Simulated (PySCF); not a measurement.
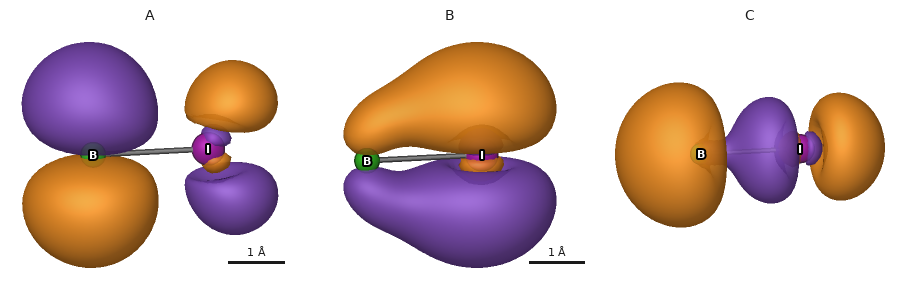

BI. Three frontier orbitals, each drawn at the value that holds 80 % of its norm (orange and purple are the two phases), in no order; of a degenerate pair one member is drawn.

Core potentials replace the inner electrons of I.

These are results of PBE0/aug-cc-pVDZ(-PP), non-relativistic Hamiltonian with scalar-relativistic core potentials where named, at a bond length of 2.151 Å (PySCF), not measurements.

Question: Name the orbitals and rank them from lowest to highest energy.

Answer: Orbital B: π, occupied, −8.72 eV; mainly on I (90 %).
Orbital C: σ, occupied, −7.31 eV; mainly on B (75 %).
Orbital A: π, empty, −2.42 eV; mainly on B (85 %).
